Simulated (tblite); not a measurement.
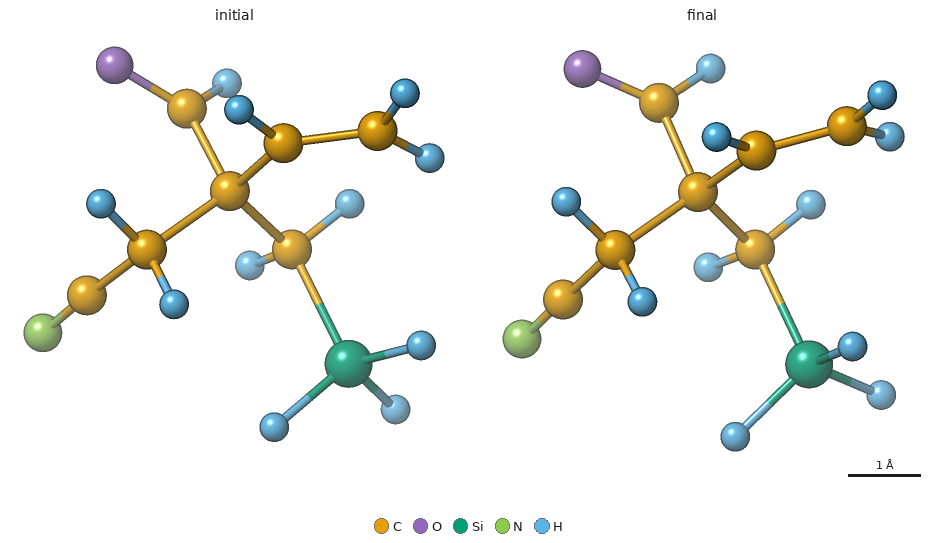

The structure of C7H11NOSi before (left) and after (right) a relaxation, at one scale.

Style: ball-and-stick. Shown at a tilt.

Method: GFN2-xTB geometry optimisation, gas phase (tblite 0.8.0). 

Describe what moved and what it gained.

Answer. The largest move after the best rigid fit is that of an H atom, 0.64 Å. By element the largest moves are H 0.64 Å, C 0.24 Å, N 0.18 Å, Si 0.15 Å, O 0.06 Å. Some distances before and after: C–C 1.566 → 1.529 Å, C–C 1.476 → 1.439 Å, C–O 1.233 → 1.197 Å, C–Si 1.878 → 1.909 Å. Among the angles between lasting bonds that change: C–C–Si 120.0° → 115.1°, C–C–H 115.6° → 119.6°, C–C–H 116.5° → 112.9°. Among other motions, groups turn about C–Si by about 20°. The energy falls by 0.309 eV in 99 geometry steps. Cost: 1.6 s on 1 thread of Arm Neoverse N1, with other jobs on the host.
